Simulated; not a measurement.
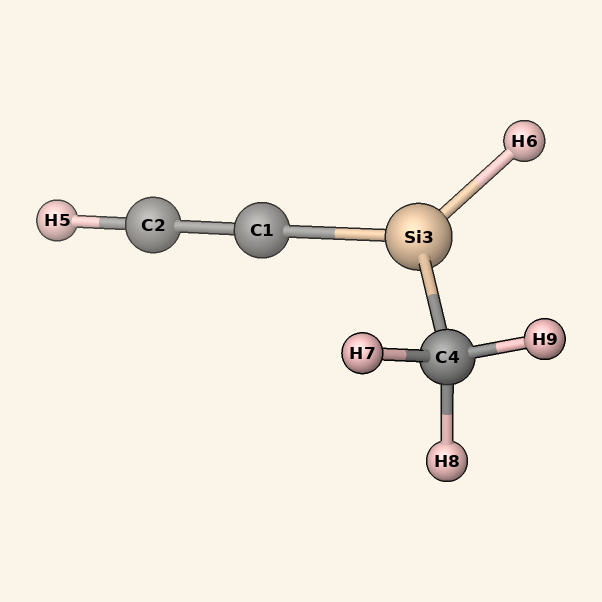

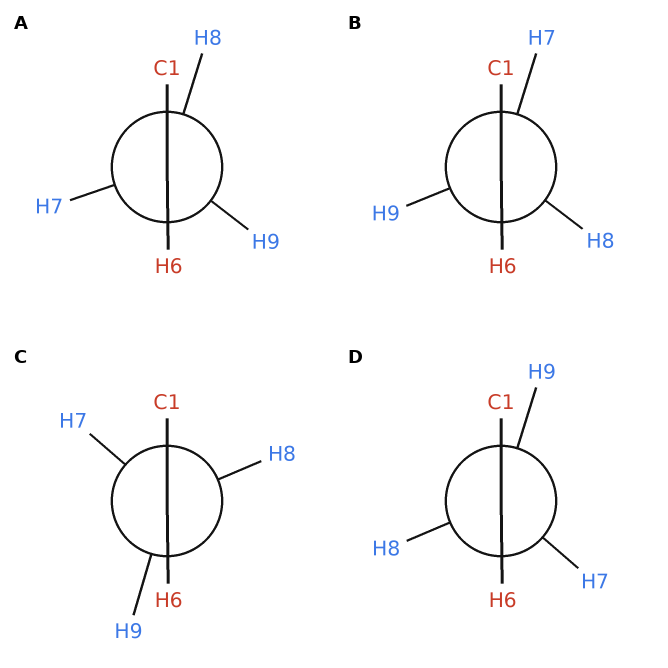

Atoms fade into the background with distance from the viewer. Bonds that would overlap in a projection are set slightly apart. Charge +1, singlet. The computed structure is the end point of a PBE-D4/def2-SVP optimisation. No frequency run is at hand to confirm it as a minimum.

Which Newman projection shows the view along Si3–C4, with Si3 in front?

C. The torsion angle C1–Si3–C4–H7 is −49°, synclinal (gauche).

The run behind this (9 atoms in its input) took 29 s of wall time on 2 threads of Intel Xeon at 2.3 GHz. The host was shared, and the program was a development build.
